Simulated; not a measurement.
# Geometry relaxation of WH$_{3}$ClF$_{2}$ (part 1 of 2)

System: WH$_{3}$ClF$_{2}$.
Method: RKS PBE/def2-SVP.

The input holds or restrains some coordinates. It belongs to a series of runs on one base structure; here: pulled along the bonds that form and break, towards end B. Figures and captions count atoms from 1; the log counts them from 0 in places.

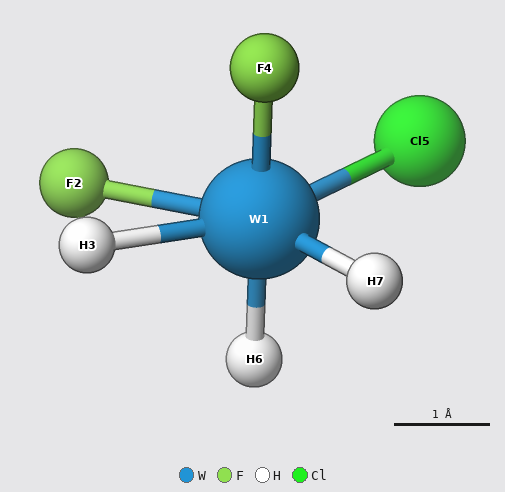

Fig. 1: The input geometry (ball-and-stick view, seen at a tilt; atoms are numbered from 1 in the order of the input). Sticks mark near contacts. Bond lengths as drawn: Cl–W 2.39 Å, F–W 1.85 to 2.05 Å and H–W 1.72 to 1.92 Å.

Input file
```yaml
crystal:
  periodic: [false, false, false]
  atoms:
    - { symbol: W, position_ang: [0.0, 0.0, 0.0] }
    - { symbol: F, position_ang: [0.9293, 0.0, 1.8273] }
    - { symbol: H, position_ang: [1.7303, 0.0, 0.8322] }
    - { symbol: F, position_ang: [0.0, 1.85, 0.0] }
    - { symbol: Cl, position_ang: [-2.39, 0.0, 0.0] }
    - { symbol: H, position_ang: [0.0, -1.72, 0.0] }
    - { symbol: H, position_ang: [0.0, 0.0, -1.72] }
basis:
  gaussian: { orbitals: def2-SVP }
hamiltonian:
  xc: pbe
relax:
  f_tol: 0.15
  max_steps: 25
  restrain:
    - { distance: [1, 2], at: 0.92, k: 30.0 }
    - { distance: [0, 1], at: 3.05, k: 30.0 }
    - { distance: [0, 2], at: 2.92, k: 30.0 }
output:
  orbitals: {}
```

Hardware: 2 threads of Arm Neoverse V1, 24 GiB of memory available, shared host.

Launched with:
```bash
dft run input.yaml --threads 2 --pin off --max-ram 3072MiB --backend cpu --events-out ev --progress --plain --runs-dir out
```

Log
```
The last accepted step is kept in [file] (removed where the run ends without a failure and the disk answers)
Engine: dft, aarch64-unknown-linux-gnu
Functional definition: PBE
  parameter kappa = 0.804
  parameter beta = 0.06672455060314922
  exchange = pbe_x(kappa = kappa, mu = beta*pi^2/3)
  correlation = pbe_c(beta = beta)
972 factors; their error is unknown
mean field evaluation 1: about -19806.1867 eV, gradient 4.9e1 eV
mean field evaluation 2: about -19605.2250 eV, gradient 3.0e2 eV
mean field evaluation 4: about -19809.1650 eV, gradient 3.3e1 eV
mean field evaluation 8: about -19811.1833 eV, gradient 3.7e0 eV
mean field evaluation 16: about -19811.2416 eV, gradient 2.7e-2 eV
mean field evaluation 32: about -19808.0898 eV, gradient 2.1e1 eV
mean field evaluation 64: about -19811.1282 eV, gradient 1.6e0 eV
mean field -19811.17375343 eV, -728.0472069427 hartree, gradient 2.1e-6 eV, S^2 0.000000; 7 other end points of the search recorded, 0 dependent functions left out
the calculation of the forces begins
reference -19811.17381813 eV, -728.0472093203 hartree; 26, 26 occupied and 67, 67 virtual orbitals, 972 factors
relax step   1: F+E_penalty+E_count = -19811.17375343 eV  Δ(F+E_penalty+E_count) = +0.000e0 eV  max|allowed force component| = 3.287e0 eV/Å  E_restraint = 31.91468571 eV  max|allowed force component, restraints' pulls added| = 4.293e1 eV/Å  Δτ_max = 0.0000 Å  (228 SCF iters, accepted)
  distance F 1 - H 2 = 1.2774 Å
  distance W 0 - F 1 = 2.0500 Å
  distance W 0 - H 2 = 1.9200 Å
these checks for a lower state are left out or cut short: starts, cluster_reference, orbital_swaps, neighbouring_geometries, increment
972 factors; their error is unknown
mean field evaluation 96: about -19810.9530 eV, gradient 1.3e-6 eV
mean field -19810.95299866 eV, -728.0390943544 hartree, gradient 7.0e-7 eV, S^2 0.000000; 0 other end points of the search recorded, 0 dependent functions left out
[... from here on the field's lines of each further geometry are left out, up to the last ...]
relax step   2: F+E_penalty+E_count = -19810.95299866 eV  Δ(F+E_penalty+E_count) = +2.208e-1 eV  max|allowed force component| = 2.152e0 eV/Å  E_restraint = 17.31420095 eV  max|allowed force component, restraints' pulls added| = 3.115e1 eV/Å  Δτ_max = 0.1950 Å  (180 SCF iters, accepted)
relax step   3: F+E_penalty+E_count = -19810.98977316 eV  Δ(F+E_penalty+E_count) = -3.677e-2 eV  max|allowed force component| = 3.613e0 eV/Å  E_restraint = 7.08670773 eV  max|allowed force component, restraints' pulls added| = 1.673e1 eV/Å  Δτ_max = 0.1949 Å  (79 SCF iters, accepted)
relax step   4: F+E_penalty+E_count = -19812.09745136 eV  Δ(F+E_penalty+E_count) = -1.108e0 eV  max|allowed force component| = 4.466e0 eV/Å  E_restraint = 0.66145193 eV  max|allowed force component, restraints' pulls added| = 5.535e0 eV/Å  Δτ_max = 0.1934 Å  (67 SCF iters, accepted)
relax step   5: F+E_penalty+E_count = -19812.57313833 eV  Δ(F+E_penalty+E_count) = -4.757e-1 eV  max|allowed force component| = 5.049e0 eV/Å  E_restraint = 0.00357545 eV  max|allowed force component, restraints' pulls added| = 5.037e0 eV/Å  Δτ_max = 0.1949 Å  (45 SCF iters, accepted)
relax step   6: F+E_penalty+E_count = -19813.37663957 eV  Δ(F+E_penalty+E_count) = -8.035e-1 eV  max|allowed force component| = 1.707e0 eV/Å  E_restraint = 0.00955683 eV  max|allowed force component, restraints' pulls added| = 2.365e0 eV/Å  Δτ_max = 0.1945 Å  (43 SCF iters, accepted)
relax step   7: F+E_penalty+E_count = -19813.70807789 eV  Δ(F+E_penalty+E_count) = -3.314e-1 eV  max|allowed force component| = 9.305e-1 eV/Å  E_restraint = 0.02672653 eV  max|allowed force component, restraints' pulls added| = 1.567e0 eV/Å  Δτ_max = 0.1982 Å  (38 SCF iters, accepted)
relax step   8: F+E_penalty+E_count = -19813.82049204 eV  Δ(F+E_penalty+E_count) = -1.124e-1 eV  max|allowed force component| = 3.824e-1 eV/Å  E_restraint = 0.00636686 eV  max|allowed force component, restraints' pulls added| = 4.184e-1 eV/Å  Δτ_max = 0.1806 Å  (37 SCF iters, accepted)
relax step   9: F+E_penalty+E_count = -19813.86769154 eV  Δ(F+E_penalty+E_count) = -4.720e-2 eV  max|allowed force component| = 6.258e-1 eV/Å  E_restraint = 0.01438405 eV  max|allowed force component, restraints' pulls added| = 1.415e0 eV/Å  Δτ_max = 0.1950 Å  (39 SCF iters, accepted)
relax step  10: F+E_penalty+E_count = -19813.92443991 eV  Δ(F+E_penalty+E_count) = -5.675e-2 eV  max|allowed force component| = 9.271e-1 eV/Å  E_restraint = 0.03342054 eV  max|allowed force component, restraints' pulls added| = 1.961e0 eV/Å  Δτ_max = 0.1939 Å  (38 SCF iters, accepted)
relax step  11: F+E_penalty+E_count = -19814.01124054 eV  Δ(F+E_penalty+E_count) = -8.680e-2 eV  max|allowed force component| = 3.657e-1 eV/Å  E_restraint = 0.01055276 eV  max|allowed force component, restraints' pulls added| = 7.947e-1 eV/Å  Δτ_max = 0.1998 Å  (37 SCF iters, accepted)
relax step  12: F+E_penalty+E_count = -19814.07040739 eV  Δ(F+E_penalty+E_count) = -5.917e-2 eV  max|allowed force component| = 2.906e-1 eV/Å  E_restraint = 0.00765621 eV  max|allowed force component, restraints' pulls added| = 7.359e-1 eV/Å  Δτ_max = 0.1977 Å  (37 SCF iters, accepted)
relax step  13: F+E_penalty+E_count = -19814.10122694 eV  Δ(F+E_penalty+E_count) = -3.082e-2 eV  max|allowed force component| = 5.255e-1 eV/Å  E_restraint = 0.01216190 eV  max|allowed force component, restraints' pulls added| = 9.873e-1 eV/Å  Δτ_max = 0.1950 Å  (36 SCF iters, accepted)
relax step  14: F+E_penalty+E_count = -19814.14340113 eV  Δ(F+E_penalty+E_count) = -4.217e-2 eV  max|allowed force component| = 3.090e-1 eV/Å  E_restraint = 0.00379290 eV  max|allowed force component, restraints' pulls added| = 2.941e-1 eV/Å  Δτ_max = 0.2000 Å  (38 SCF iters, accepted)
relax step  15: F+E_penalty+E_count = -19814.14920974 eV  Δ(F+E_penalty+E_count) = -5.809e-3 eV  max|allowed force component| = 3.838e-1 eV/Å  E_restraint = 0.01264755 eV  max|allowed force component, restraints' pulls added| = 1.067e0 eV/Å  Δτ_max = 0.1777 Å  (38 SCF iters, rejected (line search))
the calculation of the forces begins
reference -19814.15382554 eV, -728.1567225728 hartree; 26, 26 occupied and 67, 67 virtual orbitals, 972 factors
relax step  16: F+E_penalty+E_count = -19814.15376071 eV  Δ(F+E_penalty+E_count) = -1.036e-2 eV  max|allowed force component| = 3.269e-1 eV/Å  E_restraint = 0.00417145 eV  max|allowed force component, restraints' pulls added| = 9.232e-2 eV/Å  Δτ_max = 0.0889 Å  (31 SCF iters, accepted)
  distance F 1 - H 2 = 0.9346 Å
  distance W 0 - F 1 = 3.0423 Å
  distance W 0 - H 2 = 2.9179 Å
972 factors; their error is unknown
mean field evaluation 256: about -19811.0793 eV, gradient 1.5e1 eV
```

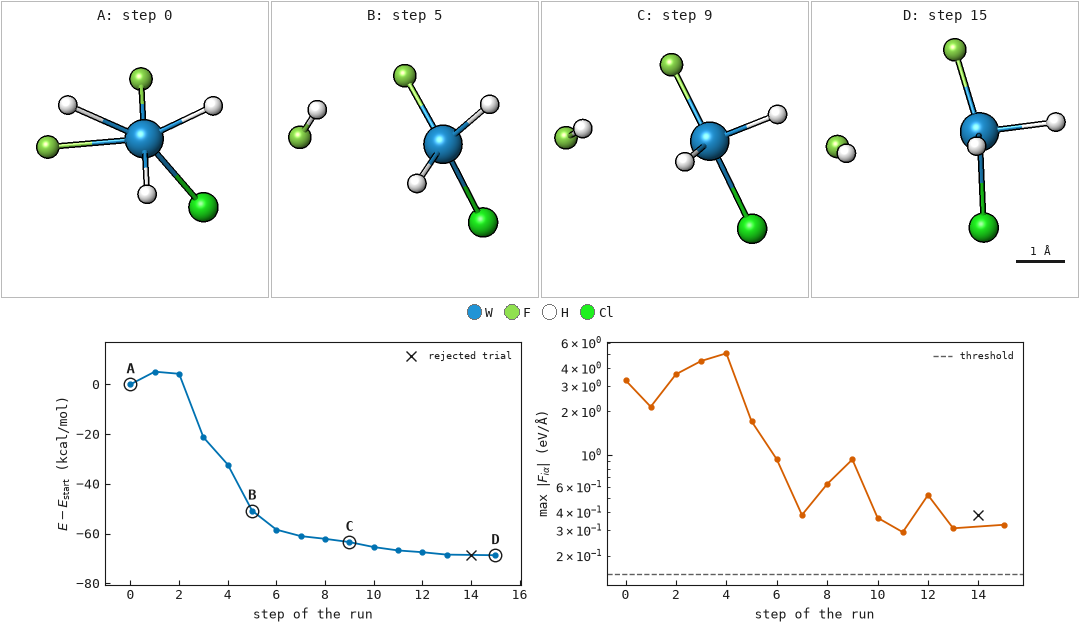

Fig. 2: Frames of the restrained relaxation (ball-and-stick view, seen at a tilt) above the curves, on which the letters mark them (the first geometry is step 0 here and step 1 in the log).

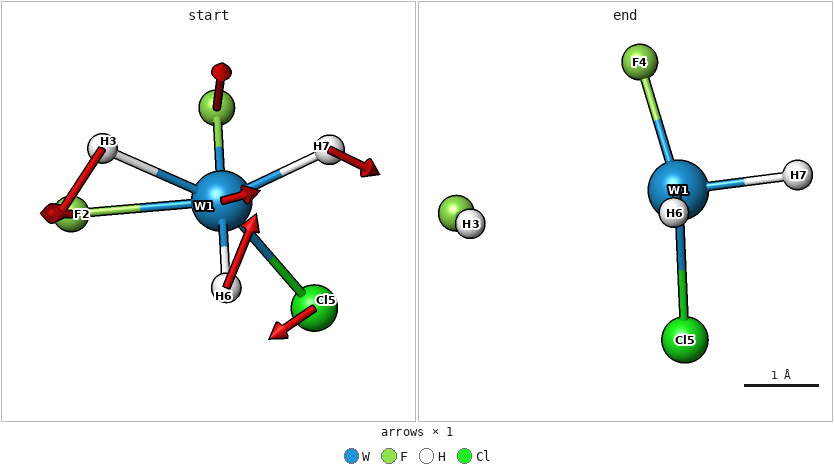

Fig. 3: Before (left) and after (right) the restrained relaxation, at one scale (ball-and-stick view, seen at a tilt). The red arrows give the displacements, at true length. H3 moves most after the best rigid fit: 1.27 Å. By element the largest moves are H 1.27 Å, F 1.12 Å, Cl 0.81 Å, W 0.59 Å. Distances before and after: W1–H3 1.920 → 2.918 Å, W1–F2 2.050 → 3.042 Å, F2–H3 1.277 → 0.935 Å, W1–Cl5 2.390 → 2.242 Å. New bonds form: F2–H3 (1.28 → 0.93 Å). Bonds break: W1–F2 (2.05 → 3.04 Å), W1–H3 (1.92 → 2.92 Å). Among the angles that change: F4–W1–H6 180.0° → 106.2°, F4–W1–Cl5 90.0° → 145.1°, Cl5–W1–H6 90.0° → 104.9°. The energy falls by 68.7 kcal/mol in 15 geometry steps. The largest force component goes from 3.3 to 0.33 eV/Å. The line search rejected the trial step at point 14 (counted from 0) and went back. (Atoms are counted from 1 in the order of the input.)

```
mean field -19814.15376071 eV, -728.1567201904 hartree, gradient 2.5e-5 eV, S^2 0.000000; 2 other end points of the search recorded, 0 dependent functions left out
the calculation of the forces begins
reference -19814.15382554 eV, -728.1567225728 hartree; 26, 26 occupied and 67, 67 virtual orbitals, 972 factors
Total energy: -19814.15382554 eV, -728.1567225728 hartree
Atom 0 at    -0.310784     0.240366    -0.445086 Å, force     0.035696    -0.102906     0.259241 eV/Å
Atom 1 at     0.880748     0.300466     2.353542 Å, force    -0.252312     0.326851    -0.057636 eV/Å
Atom 2 at     1.235981    -0.453130     1.929905 Å, force     0.111230    -0.311822    -0.230480 eV/Å
Atom 3 at     0.889346     1.612666    -0.591375 Å, force     0.078720     0.075837     0.013565 eV/Å
Atom 4 at    -2.161789    -0.478811     0.594867 Å, force     0.026231     0.003784     0.010860 eV/Å
Atom 5 at     0.526398    -1.163185    -0.857524 Å, force    -0.001838     0.009017     0.001565 eV/Å
Atom 6 at    -0.790301     0.071628    -2.044830 Å, force     0.002272    -0.000759     0.002886 eV/Å
Dipole moment:     0.057544    -0.103777     0.182271 e Å
```

Trajectory as extended XYZ (Å, eV, eV/Å), 15 of the 16 frames kept, from step=1 to step=16
```
7
Properties=species:S:1:pos:R:3:forces:R:3 step=1 energy=-19811.17375
W     0.0000    0.0000    0.0000   -2.2957   0.9196   3.2869
F     0.9293    0.0000    1.8273   -1.1472   0.1318  -0.2008
H     1.7303    0.0000    0.8322    1.4370  -0.8212  -2.1798
F     0.0000    1.8500    0.0000    0.4314   1.3895  -0.2053
Cl   -2.3900    0.0000    0.0000    0.6704  -0.7933  -0.7128
H     0.0000   -1.7200    0.0000    0.1167  -0.7338  -0.0560
H     0.0000    0.0000   -1.7200    0.7874  -0.0925   0.0678
7
Properties=species:S:1:pos:R:3:forces:R:3 step=2 energy=-19810.95300
W    -0.1550    0.0054   -0.1182   -1.3513   0.3926   2.1515
F     1.0048    0.0006    1.8777    0.3754   0.0880  -2.1317
H     1.8096   -0.0048    0.9134   -1.1158  -0.4507   0.4500
F     0.0013    1.8576   -0.0023    1.3077   1.4928   0.7485
Cl   -2.3944   -0.0045   -0.0047   -0.2699  -0.9415  -0.2729
H    -0.0004   -1.7238   -0.0012    0.5578  -0.1879   0.5879
H     0.0037   -0.0004   -1.7252    0.4960  -0.3934  -1.5333
```

Cost: the PBE/def2-SVP relaxation behind this (7 atoms in its input) took 50 s (wall time) on 2 threads of Arm Neoverse V1. The machine was shared, and the program was a development build.
